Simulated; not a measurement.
Pt: geometry relaxation

The run: geometry relaxation of Pt (P6₃/mmc, 2 atoms in the cell). Method and program: DFT, LDA, all-electron LAPW, Dirac equation with spin-orbit coupling.

The run did not end well. It belongs to a series of runs on one base structure; here: hcp relaxed, LAPW. Figures and captions count atoms from 1; the log counts them from 0 in places.

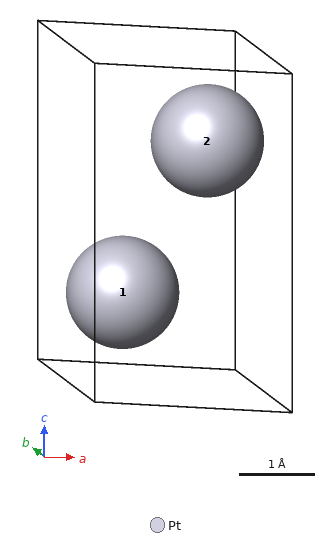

The starting structure (spheres-only view of the cell of the calculation, seen slightly off an axis; atoms are numbered from 1 in the order of the input).

## Input
```yaml
crystal:
  lattice:
    - [2.7193594664, 0.0, 0.0]
    - [-1.3596797332, 2.35503438, 0.0]
    - [0.0, 0.0, 4.6432271257]
  atoms:
    - { symbol: Pt, position: [0.3333333333, 0.6666666667, 0.25] }
    - { symbol: Pt, position: [0.6666666667, 0.3333333333, 0.75] }
kpoints:
  mp_grid: { grid: [17, 17, 9] }
scf:
  occupations: { method: fermi_dirac, width: 0.05 }
hamiltonian:
  xc: lda
  pseudopotentials: { kind: all_electron, lapw: { basis_error: 0.0005 } }
output:
  forces: true
  stress: true
  eigenvalues: true
  populations: true
relax:
  f_tol: 0.005
  max_steps: 25
  cell: {}
magnetization:
  noncollinear: true
  spin_orbit: true
```

Hardware: 2 threads of Arm Neoverse V2, 24 GiB of memory available, shared host.

Launched with:
```bash
dft run input.yaml --threads 2 --pin off --max-ram 5120MiB --backend cpu --events-out ev --progress --plain --runs-dir out
```

## Output
```
The last accepted step is kept in [file] (removed where the run ends without a failure and the disk answers)
Pt: projections on atomic orbitals take those of the free atom 1s2 2s2 2p6 3s2 3p6 3d10 4s2 4p6 4d10 4f14 5s2 5p6 5d9 6s1, of charge +0.00 (hamiltonian.pseudopotentials.projection_atoms)
LAPW: plane waves up to 9.260 Å⁻¹, error target 5.0e-4 eV per atom; Dirac's equation on spinors; Pt in spheres of 1.319 Å, 42 of its electrons in bands (how accurate: hamiltonian.pseudopotentials.lapw.basis_error, Limitations)
Engine: dft, aarch64-unknown-linux-gnu
Pseudopotentials: kind: all_electron
Pseudopotential: Pt, LAPW, valence charge 42, lapw/all_electron/dirac/gaussian/Pt, Dirac's equation, gaussian nucleus
Functional definition: SPW92
  exchange = slater_x
  correlation = pw_c
non-collinear run that drives no moment, with spin-orbit: no starting moment large enough to seed its density (crystal.atoms[].spin), no starting occupations that ask for one, no magnetisation constraint and no magnetic field, so the semilocal B_xc is pinned to zero
Crystal: 2 atoms, lattice volume = 29.736 Å³
Basis set: ecut = 326.7140782485895 eV, 379 PW (Γ), exchange–correlation at level 2
Bands: 102, of which v1, the nominal top of the filled ones, is band 84 counted from 1 (83 counted from 0)
Symmetry: 24 space group operations + 24 with time reversal
Magnetic group: BNS 194.264 (UNI 1494), of the structure as read, at distance tolerance 3.1e-5 Å
k-points: 165 of 2601
Non-local potential: Pt, projectors of the file, none
Initial density: superposition of atomic densities (chi_scale 0.1, normalization cell)
Initial wavefunctions: plane waves of lowest kinetic energy (no species holds an atomic orbital)
Functional: x = slater, c = lda
iter 1 solved again at ethr=3.43e-4 eV; its pass at ethr=1.00e-1 eV (dr2=2.88e-1 eV) is discarded
SCF iter   1: F=—  HF=-1003170.032276 eV  |F-HF|=—  |Δ(HF+E_count)|=         —  Δρ=4.13e-2  dr2=2.88e-1  dr2_m=0.00e0 (ungated)  ethr=3.43e-4  |M|=0.00e0 ∫|m|=0.00e0 μB  β_m=0.30  ⟨swp⟩=3.0  Hψ=103536  notcnv=0
preconditioner: auto → Kerker (q_TF=auto, 3.244 Å⁻¹)  [metal: Δε(μ)=0.003 eV  Ē_g=15.021 eV  σ=0.050 eV  W_gap=0.02  n_scr=22 (ndim 8)  ℏωp=30.5 eV  f_vac=0.006  D(μ)=3.42/eV (n_scr^D=36)]
spin=Noncollinear: Kerker preconditioning applied to the charge; magnetization (m_x, m_y, m_z) channels mix plain (no charge-response kernel on spin).
SCF iter   2: F=—  HF=-1003169.372517 eV  |F-HF|=—  |Δ(HF+E_count)|=   6.60e-1  Δρ=2.30e-2  dr2=9.91e-2  dr2_m=0.00e0 (ungated)  ethr=3.43e-4  |M|=0.00e0 ∫|m|=0.00e0 μB  β_m=0.39  ⟨swp⟩=2.0  Hψ=51549  notcnv=0
SCF iter   3: F=—  HF=-1003169.249088 eV  |F-HF|=—  |Δ(HF+E_count)|=   1.23e-1  Δρ=1.07e-2  dr2=2.72e-2  dr2_m=0.00e0 (ungated)  ethr=1.18e-4  |M|=0.00e0 ∫|m|=0.00e0 μB  β_m=0.50  ⟨swp⟩=2.0  Hψ=50873  notcnv=0
SCF iter   4: F=—  HF=-1003169.242240 eV  |F-HF|=—  |Δ(HF+E_count)|=         —  Δρ=5.70e-3  dr2=9.29e-3  dr2_m=0.00e0 (ungated)  ethr=3.23e-5  |M|=0.00e0 ∫|m|=0.00e0 μB  β_m=0.69  ⟨swp⟩=2.0  Hψ=48786  notcnv=0
the basis was enlarged: its passes take 3.8 MiB over the memory plan, 2 of 2 planned eigensolver slots
SCF iter   5: F=—  HF=-1003169.242577 eV  |F-HF|=—  |Δ(HF+E_count)|=   3.37e-4  Δρ=2.00e-3  dr2=1.27e-3  dr2_m=0.00e0 (ungated)  ethr=1.11e-5  |M|=0.00e0 ∫|m|=0.00e0 μB  β_m=0.85  ⟨swp⟩=2.0  Hψ=48649  notcnv=0
iter 6 solved again at ethr=3.48e-8 eV; its pass at ethr=1.51e-6 eV (dr2=2.92e-5 eV) is discarded
SCF iter   6: F=—  HF=-1003169.242698 eV  |F-HF|=—  |Δ(HF+E_count)|=   1.21e-4  Δρ=3.84e-4  dr2=2.92e-5  dr2_m=0.00e0 (ungated)  ethr=3.48e-8  |M|=0.00e0 ∫|m|=0.00e0 μB  β_m=0.82  ⟨swp⟩=2.0  Hψ=83138  notcnv=0
SCF iter   7: F=—  HF=-1003169.242688 eV  |F-HF|=—  |Δ(HF+E_count)|=   9.58e-6  Δρ=1.86e-4  dr2=6.30e-6  dr2_m=0.00e0 (ungated)  ethr=3.48e-8  |M|=0.00e0 ∫|m|=0.00e0 μB  β_m=0.90  ⟨swp⟩=2.0  Hψ=48783  notcnv=0
SCF iter   8: F=—  HF=-1003169.242688 eV  |F-HF|=—  |Δ(HF+E_count)|=   8.33e-7  Δρ=3.65e-5  dr2=3.66e-7  dr2_m=0.00e0 (ungated)  ethr=7.50e-9  |M|=0.00e0 ∫|m|=0.00e0 μB  β_m=0.95  ⟨swp⟩=2.0  Hψ=48783  notcnv=0
SCF iter   9: F=-1003169.242687 eV  HF=-1003169.242688 eV  |F-HF|=2.08e-8  |Δ(HF+E_count)|=   9.94e-8  Δρ=1.13e-5  dr2=3.62e-8  dr2_m=0.00e0 (ungated)  ethr=4.36e-10  |M|=0.00e0 ∫|m|=0.00e0 μB  ⟨swp⟩=2.0  Hψ=48783  notcnv=0
SCF 1 converged in 9 iterations: F = -1003169.242687 eV  dr2 = 3.62e-8
relax step   1: F+E_penalty+E_count = -1003169.24268748 eV  Δ(F+E_penalty+E_count) = +0.000e0 eV  max|allowed force component| = 1.110e-16 eV/Å  Δτ_max = 0.0000 Å  P = +0.023 GPa  Ω = 29.736 Å³  (9 SCF iters, accepted)
Crystal: 2 atoms, lattice volume = 29.745 Å³
Basis set: ecut = 326.6490447391508 eV, 379 PW (Γ), exchange–correlation at level 2
Initial density: handed on by an earlier stage of this run
Initial wavefunctions: those handed on with the density
iter 1 solved again at ethr=5.77e-10 eV; its pass at ethr=1.00e-1 eV (dr2=4.85e-7 eV) is discarded
SCF iter   1: F=—  HF=-1003169.242690 eV  |F-HF|=—  |Δ(HF+E_count)|=         —  Δρ=2.98e-5  dr2=2.96e-7  dr2_m=0.00e0 (ungated)  ethr=5.77e-10  |M|=0.00e0 ∫|m|=0.00e0 μB  β_m=0.30  ⟨swp⟩=5.0  Hψ=93641  notcnv=0
preconditioner: auto → Kerker (q_TF=auto, 3.244 Å⁻¹)  [metal: Δε(μ)=0.004 eV  Ē_g=15.328 eV  σ=0.050 eV  W_gap=0.02  n_scr=22 (ndim 8)  ℏωp=30.4 eV  f_vac=0.000  D(μ)=3.64/eV (n_scr^D=42)]
spin=Noncollinear: Kerker preconditioning applied to the charge; magnetization (m_x, m_y, m_z) channels mix plain (no charge-response kernel on spin).
SCF iter   2: F=—  HF=-1003169.242690 eV  |F-HF|=—  |Δ(HF+E_count)|=   1.53e-7  Δρ=2.63e-5  dr2=2.40e-7  dr2_m=0.00e0 (ungated)  ethr=3.53e-10  |M|=0.00e0 ∫|m|=0.00e0 μB  β_m=0.55  ⟨swp⟩=2.0  Hψ=48787  notcnv=0
SCF iter   3: F=-1003169.242690 eV  HF=-1003169.242690 eV  |F-HF|=4.71e-8  |Δ(HF+E_count)|=   1.20e-7  Δρ=1.43e-5  dr2=7.42e-8  dr2_m=0.00e0 (ungated)  ethr=2.86e-10  |M|=0.00e0 ∫|m|=0.00e0 μB  ⟨swp⟩=2.0  Hψ=48787  notcnv=0
SCF 2 converged in 3 iterations: F = -1003169.242690 eV  dr2 = 7.42e-8
relax step   2: F+E_penalty+E_count = -1003169.24269001 eV  Δ(F+E_penalty+E_count) = -2.525e-6 eV  max|allowed force component| = 1.110e-16 eV/Å  Δτ_max = 0.0000 Å  P = -0.057 GPa  Ω = 29.745 Å³  (3 SCF iters, accepted)
Crystal: 2 atoms, lattice volume = 29.739 Å³
Basis set: ecut = 326.69565794901087 eV, 379 PW (Γ), exchange–correlation at level 2
iter 1 solved again at ethr=1.09e-10 eV; its pass at ethr=1.00e-1 eV (dr2=9.13e-8 eV) is discarded
SCF iter   1: F=—  HF=-1003169.242691 eV  |F-HF|=—  |Δ(HF+E_count)|=         —  Δρ=1.20e-5  dr2=5.20e-8  dr2_m=0.00e0 (ungated)  ethr=1.09e-10  |M|=0.00e0 ∫|m|=0.00e0 μB  β_m=0.30  ⟨swp⟩=5.0  Hψ=88070  notcnv=0
```

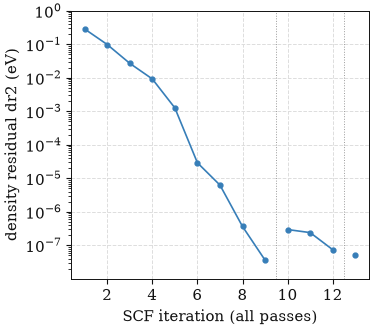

Convergence of the self-consistent field: density residual dr2 against the SCF iteration. Dotted lines part the SCF passes that the log prints in full.

```
preconditioner: auto → Kerker (q_TF=auto, 3.244 Å⁻¹)  [metal: Δε(μ)=0.004 eV  Ē_g=15.331 eV  σ=0.050 eV  W_gap=0.02  n_scr=22 (ndim 8)  ℏωp=30.5 eV  f_vac=0.000  D(μ)=3.64/eV (n_scr^D=42)]
spin=Noncollinear: Kerker preconditioning applied to the charge; magnetization (m_x, m_y, m_z) channels mix plain (no charge-response kernel on spin).
```

## Trajectory as extended XYZ (Å, eV, eV/Å), 2 frames, from step=1 to step=2
```
2
Lattice="2.7194 0.0000 0.0000 -1.3597 2.3550 0.0000 0.0000 0.0000 4.6432" Properties=species:S:1:pos:R:3:forces:R:3 step=1 energy=-1003169.24269 pressure_GPa=0.02
Pt    0.0000    1.5700    1.1608    0.0000   0.0000   0.0000
Pt    1.3597    0.7850    3.4824    0.0000   0.0000   0.0000
2
Lattice="2.7191 0.0000 0.0000 -1.3596 2.3548 0.0000 0.0000 0.0000 4.6455" Properties=species:S:1:pos:R:3:forces:R:3 step=2 energy=-1003169.24269 pressure_GPa=-0.06
Pt    0.0000    1.5699    1.1614    0.0000   0.0000   0.0000
Pt    1.3596    0.7849    3.4841    0.0000   0.0000   0.0000
```

## Outcome

- outcome: stopped at the time limit
- space group (tolerance 0.01 Å): P6₃/mmc (194)
- final cell: a = 2.719 Å, b = 2.719 Å, c = 4.645 Å, α = 90.00°, β = 90.00°, γ = 120.00°
- wall time: 17 min (CPU time 33 min)
- peak memory: 2.3 GiB

## What went wrong

The run was cut off by its time limit, so the output is incomplete.
